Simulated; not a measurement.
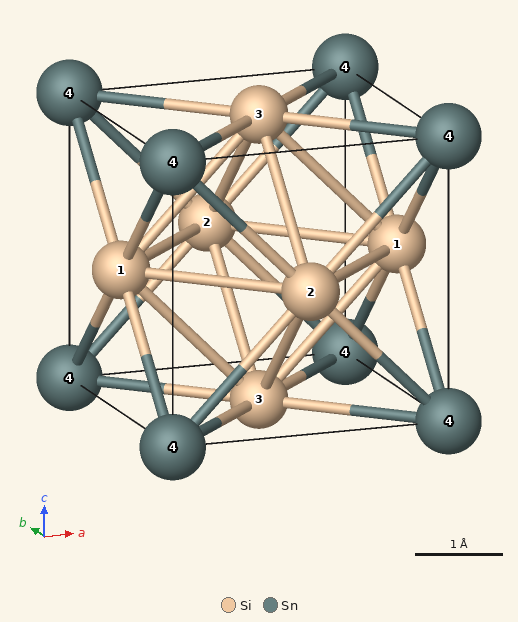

Fig. 1: The structure (ball-and-stick view of the cell of the calculation, seen slightly off an axis; atoms are numbered from 1 in the order of the input). An atom can appear more than once, as a periodic image.

# Single-point calculation of SnSi₃

System: SnSi₃ (Pm-3m, 4 atoms in the cell).
Method: DFT PBE, scalar-relativistic, plane waves, PAW, no spin polarisation.

Figures and captions count atoms from 1; the log counts them from 0 in places.

**What the program printed**
```
Engine: dft, x86_64-unknown-linux-gnu
Pseudopotentials: kind: paw
Pseudopotential: Si, paw, valence charge 4, recommended cutoff 420 eV (normal), Si.paw
Pseudopotential: Sn, paw, valence charge 14, recommended cutoff 420 eV (normal), Sn.paw
Functional definition: PBE
  parameter kappa = 0.804
  parameter beta = 0.06672455060314922
  exchange = pbe_x(kappa = kappa, mu = beta*pi^2/3)
  correlation = pbe_c(beta = beta)
Crystal: 4 atoms, lattice volume = 39.012 Å³
Basis set: ecut = 420 eV, 751 PW (Γ), exchange–correlation on 48×48×48 points (8 copies of the dense FFT grid, shifted against one another)
Bands: 17, of which v1, the nominal top of the filled ones, is band 13 counted from 1 (12 counted from 0)
Symmetry: 48 space group operations
Space group: Pm-3m (ITA 221), of the structure as read, at distance tolerance 3.4e-5 Å
k-points: 20 of 216
Non-local potential: Si, projectors of the file, l = 0: 2, l = 1: 2, l = 2: 2
Non-local potential: Sn, projectors of the file, l = 0: 2, l = 1: 2, l = 2: 2, l = 3: 2
PAW form: soft (Blöchl's): semilocal exchange-correlation on the pseudo side does not see the compensation charge
PAW one-centre angular grid: Si, 110 points (default); XC on 64 Gauss nodes
PAW one-centre angular grid: Sn, 590 points (default); XC on 64 Gauss nodes
Initial density: superposition of atomic densities (neutral atoms: chi_scale 0, normalization atom), corrected by the library's trained network
Initial wavefunctions: pseudopotential atomic-orbital guess
Functional: x = pbe(κ = 0.804, μ = 0.2195149727645171), c = pbe(β = 0.06672455060314922)
SCF iter   1: F=—  HF=-7918.280312 eV  |F-HF|=—  |Δ(HF+E_count)|=         —  Δρ=8.18e-3  dr2=1.84e-2  ethr=1.77e-3  ⟨swp⟩=7.7  Hψ=2249  notcnv=0
preconditioner: auto → none  [insulator: Δε(μ)=0.153 eV  Ē_g=16.879 eV  σ=0.100 eV  W_gap=0.71  n_scr=6 (ndim 8)  ℏωp=30.3 eV  f_vac=0.000  D(μ)=1.00/eV (n_scr^D=6)  ε∞_Penn≈4.2]
SCF iter   2: F=—  HF=-7918.276196 eV  |F-HF|=—  |Δ(HF+E_count)|=   4.12e-3  Δρ=3.73e-3  dr2=2.96e-3  ethr=7.06e-5  ⟨swp⟩=2.0  Hψ=593  notcnv=0
SCF iter   3: F=—  HF=-7918.275880 eV  |F-HF|=—  |Δ(HF+E_count)|=   3.16e-4  Δρ=8.90e-4  dr2=3.32e-4  ethr=1.14e-5  ⟨swp⟩=2.5  Hψ=600  notcnv=0
SCF iter   4: F=—  HF=-7918.275777 eV  |F-HF|=—  |Δ(HF+E_count)|=   1.03e-4  Δρ=1.10e-4  dr2=3.31e-6  ethr=1.28e-6  ⟨swp⟩=2.1  Hψ=569  notcnv=0
SCF iter   5: F=—  HF=-7918.275724 eV  |F-HF|=—  |Δ(HF+E_count)|=   5.26e-5  Δρ=3.05e-5  dr2=1.54e-7  ethr=1.27e-8  ⟨swp⟩=2.5  Hψ=560  notcnv=0
SCF iter   6: F=-7918.275724 eV  HF=-7918.275724 eV  |F-HF|=1.58e-10  |Δ(HF+E_count)|=   1.26e-7  Δρ=1.60e-6  dr2=5.64e-10  ethr=3.85e-10  ⟨swp⟩=8.1  Hψ=1772  notcnv=0
SCF 1 converged in 6 iterations: F = -7918.275724 eV  dr2 = 5.64e-10
  greatest PAW one-centre occupation: 0.993 electrons in one spin orbital (limit 2), on the Sn atom at site 3 (counted from 0), in its partial waves of l = 2
```

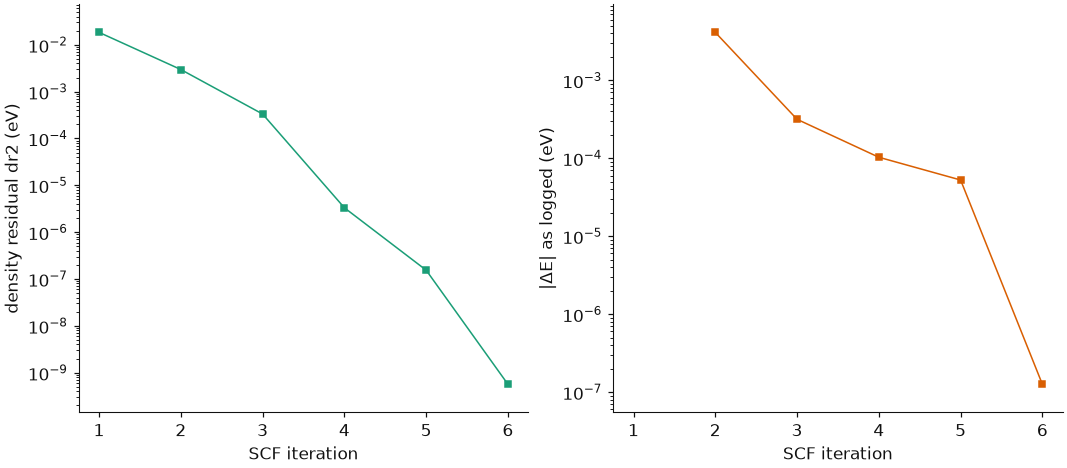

Fig. 2: Convergence of the self-consistent field: density residual dr2 and size of the energy change against the SCF iteration. The residual falls at every step.

```
SCF converged after 6 iterations
Free energy (F): -7918.275724 eV
Harris-Foulkes:  -7918.275724 eV  (|F-HF|=1.58e-10)
Internal energy: -7918.270407 eV  (E = F + TS)
E sigma→0 (E₀):  -7918.273066 eV
Entropy (-TS):   -0.005318 eV (-1.329 meV/atom)
Fermi energy:    21.926630 eV
--- Per-component energies (eV) ---
  E_band       = 214.924475
  E_kinetic    = 372.889117
  E_local      = -604.129644  (includes V_loc(G=0)·N_el)
  E_nonlocal   = 55.760194
  E_hartree    = 515.525024
  E_xc         = -573.191085
  E_vxc        = -269.717156  (∫ρ·V_xc dr)
  E_paw        = -5681.244105  (= ΣΔE_a)
  E_vpaw       = -370.927694  (= ΣTr[D̂ρ^β])
  E_aug_tail   = 0.000021  (compensation charges beyond the density's cutoff)
  E_ewald      = -2003.879929
  E_smearing   = -0.005318  (= −TS)
  E_closure    = 0.000000  (closes the sum)
  Σ components = -7918.275724   (vs F -7918.275724, Δ=0.00e0)
--- Forces (eV/Å), atoms counted from 1 ---
  atom   1  Si    -0.00000000     0.00000000     0.00000000
  atom   2  Si    -0.00000000    -0.00000000     0.00000000
  atom   3  Si    -0.00000000    -0.00000000     0.00000000
  atom   4  Sn    -0.00000000     0.00000000     0.00000000
  max |Σ_I F_I| component: 2.19e-30 eV/Å
--- Stress (GPa, compression-positive) ---
      177.299595       0.000000       0.000000
       -0.000000     177.299595       0.000000
       -0.000000       0.000000     177.299595
  P = ⅓ Tr σ = 177.2996 GPa (1772.996 kbar)
--- Band table (eV; the first three rows and the last of 20) ---
  k-point 0: bands = ["-1.3816", "-1.3816", "-1.1614", "-1.1614", "-1.1614", "2.1116", "13.7768", "13.7768", "13.7768", "16.8222", "17.2278", "17.2278", "24.7829", "24.7829", "24.7829", "26.3715", "26.3715"]
  k-point 1: bands = ["-1.3739", "-1.3252", "-1.1874", "-1.1874", "-1.1584", "2.4833", "11.2294", "14.1746", "14.1746", "17.1926", "17.4991", "20.1445", "22.5845", "22.5845", "23.6005", "25.7398", "26.2621"]
  k-point 2: bands = ["-1.3584", "-1.2387", "-1.2387", "-1.2166", "-1.1524", "3.6116", "8.0907", "15.3267", "15.3267", "17.8116", "18.3111", "19.6733", "19.6733", "21.5421", "23.1678", "24.8854", "26.9574"]
  k-point 19: bands = ["-1.4207", "-1.4207", "-1.4207", "-0.9649", "-0.9649", "11.2359", "11.2359", "11.2359", "11.6410", "12.4484", "13.2308", "13.2308", "13.2308", "32.7560", "32.7560", "32.7560", "32.7796"]
```

The run was set up as follows.

**The input**
```yaml
crystal:
  lattice:
    - [3.3915564296, 0.0, 0.0]
    - [0.0, 3.3915564296, 0.0]
    - [0.0, 0.0, 3.3915564296]
  atoms:
    - { symbol: Si, position: [0.0, 0.5, 0.5] }
    - { symbol: Si, position: [0.5, 0.0, 0.5] }
    - { symbol: Si, position: [0.5, 0.5, 0.0] }
    - { symbol: Sn, position: [0.0, 0.0, 0.0] }
basis:
  ecutwfc: 420
kpoints:
  mp_grid: { grid: [6, 6, 6] }
hamiltonian:
  xc: pbe
scf:
  occupations: { method: gaussian, width: 0.1 }
output:
  forces: true
  stress: true
  eigenvalues: true
```

Launched with:
```bash
dft run input.yaml --threads 2 --pin off --max-ram 6144MiB --backend cpu --events-out ev --progress --plain --runs-dir out
```

**Results in brief**

- outcome: converged
- space group (tolerance 0.01 Å): Pm-3m (221)
- electrons treated: 26
- free energy: −7918.2757 eV
- Fermi energy: 21.927 eV
- gap on the k-point mesh: none (metallic)
- pressure: 177.30 GPa
- largest force (length of the vector): under 0.001 eV/Å
- hardware: 2 threads of Oxide Virtual Turin-like (Zen 5), 32 GiB of memory available, shared host
- wall time: 3.5 s (CPU time 1.3 s)
- peak memory: 0.34 GiB

The cell is under a pressure of 177 GPa at this level, so it is not at its equilibrium volume.
